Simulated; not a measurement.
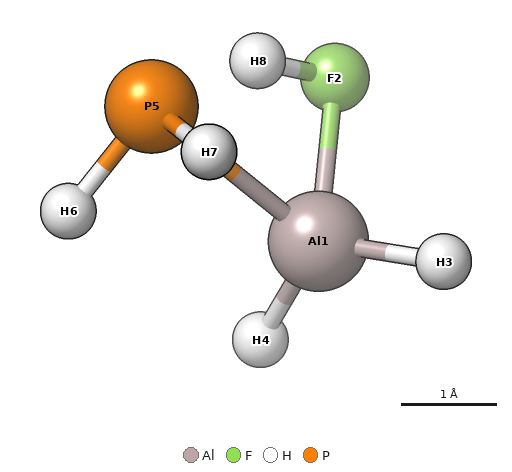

*The input geometry (ball-and-stick view, seen at a tilt; atoms are numbered from 1 in the order of the input). Sticks mark near contacts.*

Bond lengths as drawn: Al–F 1.96 Å, Al–H 1.59 Å, Al–P 2.54 Å, F–H 1.12 Å and H–P 1.43 Å.

# Run report: AlPH$_{5}$F, molecular dynamics (part 1 of 5)

The run: molecular dynamics of AlPH$_{5}$F. Method and program: RKS PBE/def2-SVPD.

It belongs to a series of runs on one base structure; here: dynamics from the highest image of the converged band. Figures and captions count atoms from 1; the log counts them from 0 in places.

### Input file
```yaml
crystal:
  periodic: [false, false, false]
  atoms:
    - { symbol: Al, position_ang: [0.093575, -0.380613, -0.031584] }
    - { symbol: F, position_ang: [-0.120793, 0.081799, 1.860784] }
    - { symbol: H, position_ang: [1.517792, 0.158843, -0.494866] }
    - { symbol: H, position_ang: [-1.295319, -0.090681, -0.753196] }
    - { symbol: P, position_ang: [0.192252, -2.654129, 1.100091] }
    - { symbol: H, position_ang: [-0.784401, -3.036428, 0.125252] }
    - { symbol: H, position_ang: [1.375703, -2.845445, 0.317026] }
    - { symbol: H, position_ang: [-0.02131, -1.032943, 1.868091] }
basis:
  gaussian: { orbitals: def2-SVPD }
hamiltonian:
  xc: pbe
md:
  timestep: 0.5
  n_steps: 200
  ensemble: nve
  temperature: 100.0
  initial_velocities: maxwell_boltzmann
  seed: 5094
```

Machine: 4 threads of Arm Neoverse V1, 24 GiB of memory available, shared host.

Launch command:
```bash
dft run input.yaml --threads 4 --pin off --max-ram 5120MiB --backend cpu --events-out ev --progress --plain --runs-dir out
```

### The program's output
```
Engine: dft, aarch64-unknown-linux-gnu
Functional definition: PBE
  parameter kappa = 0.804
  parameter beta = 0.06672455060314922
  exchange = pbe_x(kappa = kappa, mu = beta*pi^2/3)
  correlation = pbe_c(beta = beta)
967 factors; their error is unknown
mean field evaluation 1: about -18664.2826 eV, gradient 3.1e1 eV
mean field evaluation 2: about -18660.3612 eV, gradient 6.3e1 eV
mean field evaluation 4: about -18666.3618 eV, gradient 1.9e0 eV
mean field evaluation 8: about -18666.3725 eV, gradient 5.1e-2 eV
mean field evaluation 16: about -18666.3260 eV, gradient 6.0e-5 eV
mean field -18666.32600414 eV, -685.9748281621 hartree, gradient 6.0e-5 eV, S^2 0.000000; 0 other end points of the search recorded, 0 dependent functions left out
the calculation of the forces begins
reference -18666.32605533 eV, -685.9748300430 hartree; 21, 21 occupied and 90, 90 virtual orbitals, 967 factors
md step     0: t =     0.00 fs  T =   100.0 K  F+E_penalty+E_count = -18666.32600414 eV  E_kin = 0.077556 eV  conserved = -18666.24844814 eV  (25 SCF iters)
these checks for a lower state are left out or cut short: starts, cluster_reference, orbital_swaps, neighbouring_geometries, increment
967 factors; their error is unknown
mean field -18666.32532957 eV, -685.9748033719 hartree, gradient 7.1e-6 eV, S^2 0.000000; 0 other end points of the search recorded, 0 dependent functions left out
the calculation of the forces begins
reference -18666.32538072 eV, -685.9748052518 hartree; 21, 21 occupied and 90, 90 virtual orbitals, 967 factors
md step     1: t =     0.50 fs  T =    99.1 K  F+E_penalty+E_count = -18666.32532957 eV  E_kin = 0.076885 eV  conserved = -18666.24844436 eV  (30 SCF iters)
[... from here on the SCF iterations and repeated set-up lines of each step are left out, up to the last step ...]
md step     2: t =     1.00 fs  T =    96.6 K  F+E_penalty+E_count = -18666.32338297 eV  E_kin = 0.074950 eV  conserved = -18666.24843285 eV  (30 SCF iters)
md step     3: t =     1.50 fs  T =    92.8 K  F+E_penalty+E_count = -18666.32034879 eV  E_kin = 0.071934 eV  conserved = -18666.24841460 eV  (30 SCF iters)
md step     4: t =     2.00 fs  T =    87.8 K  F+E_penalty+E_count = -18666.31651810 eV  E_kin = 0.068127 eV  conserved = -18666.24839151 eV  (31 SCF iters)
md step     5: t =     2.50 fs  T =    82.4 K  F+E_penalty+E_count = -18666.31225631 eV  E_kin = 0.063890 eV  conserved = -18666.24836659 eV  (31 SCF iters)
md step     6: t =     3.00 fs  T =    76.9 K  F+E_penalty+E_count = -18666.30795834 eV  E_kin = 0.059615 eV  conserved = -18666.24834306 eV  (31 SCF iters)
md step     7: t =     3.50 fs  T =    71.8 K  F+E_penalty+E_count = -18666.30399866 eV  E_kin = 0.055675 eV  conserved = -18666.24832351 eV  (31 SCF iters)
md step     8: t =     4.00 fs  T =    67.5 K  F+E_penalty+E_count = -18666.30068536 eV  E_kin = 0.052375 eV  conserved = -18666.24831063 eV  (30 SCF iters)
md step     9: t =     4.50 fs  T =    64.4 K  F+E_penalty+E_count = -18666.29822194 eV  E_kin = 0.049916 eV  conserved = -18666.24830562 eV  (30 SCF iters)
md step    10: t =     5.00 fs  T =    62.4 K  F+E_penalty+E_count = -18666.29668764 eV  E_kin = 0.048379 eV  conserved = -18666.24830848 eV  (31 SCF iters)
md step    11: t =     5.50 fs  T =    61.5 K  F+E_penalty+E_count = -18666.29603696 eV  E_kin = 0.047719 eV  conserved = -18666.24831771 eV  (31 SCF iters)
md step    12: t =     6.00 fs  T =    61.6 K  F+E_penalty+E_count = -18666.29612011 eV  E_kin = 0.047789 eV  conserved = -18666.24833159 eV  (31 SCF iters)
md step    13: t =     6.50 fs  T =    62.4 K  F+E_penalty+E_count = -18666.29671600 eV  E_kin = 0.048369 eV  conserved = -18666.24834706 eV  (32 SCF iters)
md step    14: t =     7.00 fs  T =    63.5 K  F+E_penalty+E_count = -18666.29757653 eV  E_kin = 0.049215 eV  conserved = -18666.24836158 eV  (32 SCF iters)
md step    15: t =     7.50 fs  T =    64.6 K  F+E_penalty+E_count = -18666.29846902 eV  E_kin = 0.050096 eV  conserved = -18666.24837264 eV  (32 SCF iters)
md step    16: t =     8.00 fs  T =    65.5 K  F+E_penalty+E_count = -18666.29921377 eV  E_kin = 0.050835 eV  conserved = -18666.24837869 eV  (27 SCF iters)
md step    17: t =     8.50 fs  T =    66.2 K  F+E_penalty+E_count = -18666.29970948 eV  E_kin = 0.051330 eV  conserved = -18666.24837901 eV  (32 SCF iters)
md step    18: t =     9.00 fs  T =    66.5 K  F+E_penalty+E_count = -18666.29994574 eV  E_kin = 0.051572 eV  conserved = -18666.24837419 eV  (32 SCF iters)
md step    19: t =     9.50 fs  T =    66.6 K  F+E_penalty+E_count = -18666.29999999 eV  E_kin = 0.051636 eV  conserved = -18666.24836417 eV  (32 SCF iters)
md step    20: t =    10.00 fs  T =    66.6 K  F+E_penalty+E_count = -18666.30002743 eV  E_kin = 0.051677 eV  conserved = -18666.24835082 eV  (32 SCF iters)
md step    21: t =    10.50 fs  T =    66.9 K  F+E_penalty+E_count = -18666.30023780 eV  E_kin = 0.051902 eV  conserved = -18666.24833591 eV  (33 SCF iters)
md step    22: t =    11.00 fs  T =    67.8 K  F+E_penalty+E_count = -18666.30086886 eV  E_kin = 0.052548 eV  conserved = -18666.24832104 eV  (31 SCF iters)
md step    23: t =    11.50 fs  T =    69.4 K  F+E_penalty+E_count = -18666.30215848 eV  E_kin = 0.053850 eV  conserved = -18666.24830805 eV  (32 SCF iters)
md step    24: t =    12.00 fs  T =    72.2 K  F+E_penalty+E_count = -18666.30431679 eV  E_kin = 0.056018 eV  conserved = -18666.24829855 eV  (31 SCF iters)
md step    25: t =    12.50 fs  T =    76.3 K  F+E_penalty+E_count = -18666.30750180 eV  E_kin = 0.059208 eV  conserved = -18666.24829367 eV  (32 SCF iters)
md step    26: t =    13.00 fs  T =    81.9 K  F+E_penalty+E_count = -18666.31180070 eV  E_kin = 0.063507 eV  conserved = -18666.24829400 eV  (32 SCF iters)
md step    27: t =    13.50 fs  T =    88.9 K  F+E_penalty+E_count = -18666.31721836 eV  E_kin = 0.068918 eV  conserved = -18666.24830001 eV  (31 SCF iters)
md step    28: t =    14.00 fs  T =    97.2 K  F+E_penalty+E_count = -18666.32367255 eV  E_kin = 0.075361 eV  conserved = -18666.24831152 eV  (31 SCF iters)
md step    29: t =    14.50 fs  T =   106.6 K  F+E_penalty+E_count = -18666.33099804 eV  E_kin = 0.082670 eV  conserved = -18666.24832806 eV  (31 SCF iters)
md step    30: t =    15.00 fs  T =   116.8 K  F+E_penalty+E_count = -18666.33895735 eV  E_kin = 0.090609 eV  conserved = -18666.24834815 eV  (30 SCF iters)
md step    31: t =    15.50 fs  T =   127.5 K  F+E_penalty+E_count = -18666.34726053 eV  E_kin = 0.098890 eV  conserved = -18666.24837053 eV  (29 SCF iters)
md step    32: t =    16.00 fs  T =   138.2 K  F+E_penalty+E_count = -18666.35558897 eV  E_kin = 0.107196 eV  conserved = -18666.24839342 eV  (29 SCF iters)
md step    33: t =    16.50 fs  T =   148.6 K  F+E_penalty+E_count = -18666.36362490 eV  E_kin = 0.115210 eV  conserved = -18666.24841483 eV  (29 SCF iters)
md step    34: t =    17.00 fs  T =   158.1 K  F+E_penalty+E_count = -18666.37108379 eV  E_kin = 0.122651 eV  conserved = -18666.24843260 eV  (27 SCF iters)
md step    35: t =    17.50 fs  T =   166.7 K  F+E_penalty+E_count = -18666.37774834 eV  E_kin = 0.129304 eV  conserved = -18666.24844466 eV  (29 SCF iters)
md step    36: t =    18.00 fs  T =   174.1 K  F+E_penalty+E_count = -18666.38350160 eV  E_kin = 0.135052 eV  conserved = -18666.24844918 eV  (31 SCF iters)
md step    37: t =    18.50 fs  T =   180.4 K  F+E_penalty+E_count = -18666.38835602 eV  E_kin = 0.139912 eV  conserved = -18666.24844417 eV  (29 SCF iters)
md step    38: t =    19.00 fs  T =   185.7 K  F+E_penalty+E_count = -18666.39247688 eV  E_kin = 0.144048 eV  conserved = -18666.24842851 eV  (30 SCF iters)
md step    39: t =    19.50 fs  T =   190.6 K  F+E_penalty+E_count = -18666.39619413 eV  E_kin = 0.147791 eV  conserved = -18666.24840286 eV  (29 SCF iters)
md step    40: t =    20.00 fs  T =   195.5 K  F+E_penalty+E_count = -18666.39999514 eV  E_kin = 0.151627 eV  conserved = -18666.24836860 eV  (29 SCF iters)
md step    41: t =    20.50 fs  T =   201.4 K  F+E_penalty+E_count = -18666.40449679 eV  E_kin = 0.156168 eV  conserved = -18666.24832904 eV  (29 SCF iters)
md step    42: t =    21.00 fs  T =   209.0 K  F+E_penalty+E_count = -18666.41038958 eV  E_kin = 0.162101 eV  conserved = -18666.24828891 eV  (29 SCF iters)
md step    43: t =    21.50 fs  T =   219.3 K  F+E_penalty+E_count = -18666.41835643 eV  E_kin = 0.170102 eV  conserved = -18666.24825479 eV  (29 SCF iters)
md step    44: t =    22.00 fs  T =   233.0 K  F+E_penalty+E_count = -18666.42897086 eV  E_kin = 0.180737 eV  conserved = -18666.24823346 eV  (29 SCF iters)
md step    45: t =    22.50 fs  T =   250.6 K  F+E_penalty+E_count = -18666.44259249 eV  E_kin = 0.194362 eV  conserved = -18666.24823055 eV  (29 SCF iters)
md step    46: t =    23.00 fs  T =   272.1 K  F+E_penalty+E_count = -18666.45928168 eV  E_kin = 0.211033 eV  conserved = -18666.24824872 eV  (29 SCF iters)
md step    47: t =    23.50 fs  T =   297.2 K  F+E_penalty+E_count = -18666.47875849 eV  E_kin = 0.230471 eV  conserved = -18666.24828738 eV  (29 SCF iters)
md step    48: t =    24.00 fs  T =   325.0 K  F+E_penalty+E_count = -18666.50041983 eV  E_kin = 0.252078 eV  conserved = -18666.24834133 eV  (29 SCF iters)
md step    49: t =    24.50 fs  T =   354.6 K  F+E_penalty+E_count = -18666.52342081 eV  E_kin = 0.275019 eV  conserved = -18666.24840227 eV  (29 SCF iters)
md step    50: t =    25.00 fs  T =   384.7 K  F+E_penalty+E_count = -18666.54680342 eV  E_kin = 0.298343 eV  conserved = -18666.24846069 eV  (29 SCF iters)
md step    51: t =    25.50 fs  T =   414.1 K  F+E_penalty+E_count = -18666.56964520 eV  E_kin = 0.321137 eV  conserved = -18666.24850791 eV  (29 SCF iters)
md step    52: t =    26.00 fs  T =   441.8 K  F+E_penalty+E_count = -18666.59119649 eV  E_kin = 0.342659 eV  conserved = -18666.24853765 eV  (29 SCF iters)
md step    53: t =    26.50 fs  T =   467.3 K  F+E_penalty+E_count = -18666.61098057 eV  E_kin = 0.362434 eV  conserved = -18666.24854697 eV  (27 SCF iters)
md step    54: t =    27.00 fs  T =   490.4 K  F+E_penalty+E_count = -18666.62884266 eV  E_kin = 0.380306 eV  conserved = -18666.24853632 eV  (29 SCF iters)
md step    55: t =    27.50 fs  T =   511.2 K  F+E_penalty+E_count = -18666.64494661 eV  E_kin = 0.396438 eV  conserved = -18666.24850866 eV  (28 SCF iters)
md step    56: t =    28.00 fs  T =   530.3 K  F+E_penalty+E_count = -18666.65972888 eV  E_kin = 0.411260 eV  conserved = -18666.24846884 eV  (28 SCF iters)
md step    57: t =    28.50 fs  T =   548.5 K  F+E_penalty+E_count = -18666.67382268 eV  E_kin = 0.425400 eV  conserved = -18666.24842277 eV  (28 SCF iters)
md step    58: t =    29.00 fs  T =   566.8 K  F+E_penalty+E_count = -18666.68796606 eV  E_kin = 0.439590 eV  conserved = -18666.24837628 eV  (28 SCF iters)
md step    59: t =    29.50 fs  T =   586.1 K  F+E_penalty+E_count = -18666.70290671 eV  E_kin = 0.454572 eV  conserved = -18666.24833504 eV  (28 SCF iters)
md step    60: t =    30.00 fs  T =   607.3 K  F+E_penalty+E_count = -18666.71931077 eV  E_kin = 0.471007 eV  conserved = -18666.24830422 eV  (28 SCF iters)
md step    61: t =    30.50 fs  T =   631.0 K  F+E_penalty+E_count = -18666.73768138 eV  E_kin = 0.489393 eV  conserved = -18666.24828801 eV  (28 SCF iters)
md step    62: t =    31.00 fs  T =   657.6 K  F+E_penalty+E_count = -18666.75829176 eV  E_kin = 0.510002 eV  conserved = -18666.24828933 eV  (28 SCF iters)
md step    63: t =    31.50 fs  T =   687.0 K  F+E_penalty+E_count = -18666.78113704 eV  E_kin = 0.532827 eV  conserved = -18666.24830982 eV  (28 SCF iters)
md step    64: t =    32.00 fs  T =   718.9 K  F+E_penalty+E_count = -18666.80590931 eV  E_kin = 0.557560 eV  conserved = -18666.24834948 eV  (28 SCF iters)
md step    65: t =    32.50 fs  T =   752.5 K  F+E_penalty+E_count = -18666.83200235 eV  E_kin = 0.583597 eV  conserved = -18666.24840556 eV  (28 SCF iters)
md step    66: t =    33.00 fs  T =   786.6 K  F+E_penalty+E_count = -18666.85855557 eV  E_kin = 0.610083 eV  conserved = -18666.24847258 eV  (28 SCF iters)
md step    67: t =    33.50 fs  T =   820.1 K  F+E_penalty+E_count = -18666.88454202 eV  E_kin = 0.636000 eV  conserved = -18666.24854230 eV  (28 SCF iters)
md step    68: t =    34.00 fs  T =   851.4 K  F+E_penalty+E_count = -18666.90890117 eV  E_kin = 0.660298 eV  conserved = -18666.24860367 eV  (28 SCF iters)
md step    69: t =    34.50 fs  T =   879.4 K  F+E_penalty+E_count = -18666.93070865 eV  E_kin = 0.682064 eV  conserved = -18666.24864480 eV  (29 SCF iters)
md step    70: t =    35.00 fs  T =   903.5 K  F+E_penalty+E_count = -18666.94935686 eV  E_kin = 0.700701 eV  conserved = -18666.24865558 eV  (29 SCF iters)
md step    71: t =    35.50 fs  T =   923.3 K  F+E_penalty+E_count = -18666.96470672 eV  E_kin = 0.716076 eV  conserved = -18666.24863086 eV  (29 SCF iters)
md step    72: t =    36.00 fs  T =   939.4 K  F+E_penalty+E_count = -18666.97716051 eV  E_kin = 0.728587 eV  conserved = -18666.24857391 eV  (29 SCF iters)
md step    73: t =    36.50 fs  T =   953.0 K  F+E_penalty+E_count = -18666.98760897 eV  E_kin = 0.739112 eV  conserved = -18666.24849657 eV  (27 SCF iters)
md step    74: t =    37.00 fs  T =   965.5 K  F+E_penalty+E_count = -18666.99724140 eV  E_kin = 0.748823 eV  conserved = -18666.24841876 eV  (29 SCF iters)
md step    75: t =    37.50 fs  T =   978.5 K  F+E_penalty+E_count = -18667.00724697 eV  E_kin = 0.758885 eV  conserved = -18666.24836226 eV  (28 SCF iters)
md step    76: t =    38.00 fs  T =   993.0 K  F+E_penalty+E_count = -18667.01849226 eV  E_kin = 0.770150 eV  conserved = -18666.24834235 eV  (28 SCF iters)
md step    77: t =    38.50 fs  T =  1009.5 K  F+E_penalty+E_count = -18667.03128486 eV  E_kin = 0.782920 eV  conserved = -18666.24836464 eV  (28 SCF iters)
md step    78: t =    39.00 fs  T =  1027.5 K  F+E_penalty+E_count = -18667.04529800 eV  E_kin = 0.796877 eV  conserved = -18666.24842117 eV  (28 SCF iters)
md step    79: t =    39.50 fs  T =  1045.9 K  F+E_penalty+E_count = -18667.05968625 eV  E_kin = 0.811191 eV  conserved = -18666.24849546 eV  (28 SCF iters)
md step    80: t =    40.00 fs  T =  1063.4 K  F+E_penalty+E_count = -18667.07333614 eV  E_kin = 0.824768 eV  conserved = -18666.24856806 eV  (28 SCF iters)
md step    81: t =    40.50 fs  T =  1078.6 K  F+E_penalty+E_count = -18667.08516222 eV  E_kin = 0.836539 eV  conserved = -18666.24862278 eV  (28 SCF iters)
md step    82: t =    41.00 fs  T =  1090.4 K  F+E_penalty+E_count = -18667.09435569 eV  E_kin = 0.845706 eV  conserved = -18666.24865008 eV  (28 SCF iters)
md step    83: t =    41.50 fs  T =  1098.4 K  F+E_penalty+E_count = -18667.10053128 eV  E_kin = 0.851883 eV  conserved = -18666.24864830 eV  (28 SCF iters)
md step    84: t =    42.00 fs  T =  1102.6 K  F+E_penalty+E_count = -18667.10375961 eV  E_kin = 0.855138 eV  conserved = -18666.24862116 eV  (28 SCF iters)
md step    85: t =    42.50 fs  T =  1103.6 K  F+E_penalty+E_count = -18667.10451121 eV  E_kin = 0.855936 eV  conserved = -18666.24857553 eV  (28 SCF iters)
md step    86: t =    43.00 fs  T =  1102.5 K  F+E_penalty+E_count = -18667.10354676 eV  E_kin = 0.855027 eV  conserved = -18666.24851971 eV  (28 SCF iters)
md step    87: t =    43.50 fs  T =  1100.3 K  F+E_penalty+E_count = -18667.10178610 eV  E_kin = 0.853324 eV  conserved = -18666.24846163 eV  (28 SCF iters)
md step    88: t =    44.00 fs  T =  1098.3 K  F+E_penalty+E_count = -18667.10018055 eV  E_kin = 0.851772 eV  conserved = -18666.24840812 eV  (28 SCF iters)
md step    89: t =    44.50 fs  T =  1097.6 K  F+E_penalty+E_count = -18667.09960132 eV  E_kin = 0.851237 eV  conserved = -18666.24836455 eV  (28 SCF iters)
md step    90: t =    45.00 fs  T =  1099.1 K  F+E_penalty+E_count = -18667.10075018 eV  E_kin = 0.852415 eV  conserved = -18666.24833493 eV  (28 SCF iters)
md step    91: t =    45.50 fs  T =  1103.4 K  F+E_penalty+E_count = -18667.10409361 eV  E_kin = 0.855772 eV  conserved = -18666.24832176 eV  (28 SCF iters)
md step    92: t =    46.00 fs  T =  1110.8 K  F+E_penalty+E_count = -18667.10982169 eV  E_kin = 0.861496 eV  conserved = -18666.24832606 eV  (28 SCF iters)
md step    93: t =    46.50 fs  T =  1121.1 K  F+E_penalty+E_count = -18667.11783237 eV  E_kin = 0.869485 eV  conserved = -18666.24834721 eV  (26 SCF iters)
md step    94: t =    47.00 fs  T =  1133.8 K  F+E_penalty+E_count = -18667.12774396 eV  E_kin = 0.879361 eV  conserved = -18666.24838269 eV  (28 SCF iters)
md step    95: t =    47.50 fs  T =  1148.2 K  F+E_penalty+E_count = -18667.13893983 eV  E_kin = 0.890512 eV  conserved = -18666.24842761 eV  (28 SCF iters)
md step    96: t =    48.00 fs  T =  1163.3 K  F+E_penalty+E_count = -18667.15065007 eV  E_kin = 0.902175 eV  conserved = -18666.24847468 eV  (28 SCF iters)
md step    97: t =    48.50 fs  T =  1177.9 K  F+E_penalty+E_count = -18667.16206911 eV  E_kin = 0.913554 eV  conserved = -18666.24851504 eV  (28 SCF iters)
md step    98: t =    49.00 fs  T =  1191.3 K  F+E_penalty+E_count = -18667.17249754 eV  E_kin = 0.923958 eV  conserved = -18666.24853959 eV  (28 SCF iters)
md step    99: t =    49.50 fs  T =  1202.9 K  F+E_penalty+E_count = -18667.18148317 eV  E_kin = 0.932942 eV  conserved = -18666.24854162 eV  (28 SCF iters)
md step   100: t =    50.00 fs  T =  1212.5 K  F+E_penalty+E_count = -18667.18892415 eV  E_kin = 0.940405 eV  conserved = -18666.24851944 eV  (28 SCF iters)
md step   101: t =    50.50 fs  T =  1220.6 K  F+E_penalty+E_count = -18667.19509439 eV  E_kin = 0.946616 eV  conserved = -18666.24847805 eV  (29 SCF iters)
md step   102: t =    51.00 fs  T =  1227.7 K  F+E_penalty+E_count = -18667.20056507 eV  E_kin = 0.952136 eV  conserved = -18666.24842949 eV  (28 SCF iters)
md step   103: t =    51.50 fs  T =  1234.8 K  F+E_penalty+E_count = -18667.20602325 eV  E_kin = 0.957634 eV  conserved = -18666.24838944 eV  (28 SCF iters)
md step   104: t =    52.00 fs  T =  1242.5 K  F+E_penalty+E_count = -18667.21203353 eV  E_kin = 0.963661 eV  conserved = -18666.24837251 eV  (28 SCF iters)
md step   105: t =    52.50 fs  T =  1251.3 K  F+E_penalty+E_count = -18667.21881868 eV  E_kin = 0.970432 eV  conserved = -18666.24838654 eV  (28 SCF iters)
md step   106: t =    53.00 fs  T =  1260.7 K  F+E_penalty+E_count = -18667.22614272 eV  E_kin = 0.977714 eV  conserved = -18666.24842903 eV  (28 SCF iters)
md step   107: t =    53.50 fs  T =  1269.9 K  F+E_penalty+E_count = -18667.23334621 eV  E_kin = 0.984858 eV  conserved = -18666.24848824 eV  (28 SCF iters)
md step   108: t =    54.00 fs  T =  1277.8 K  F+E_penalty+E_count = -18667.23952192 eV  E_kin = 0.990974 eV  conserved = -18666.24854751 eV  (28 SCF iters)
md step   109: t =    54.50 fs  T =  1283.2 K  F+E_penalty+E_count = -18667.24376577 eV  E_kin = 0.995175 eV  conserved = -18666.24859113 eV  (28 SCF iters)
md step   110: t =    55.00 fs  T =  1285.3 K  F+E_penalty+E_count = -18667.24541453 eV  E_kin = 0.996805 eV  conserved = -18666.24860915 eV  (28 SCF iters)
```

Run time: the PBE/def2-SVPD dynamics run behind this (8 atoms in its input) took 3 min of wall time on 4 threads of Arm Neoverse V1. The machine was shared, and the program was a development build.
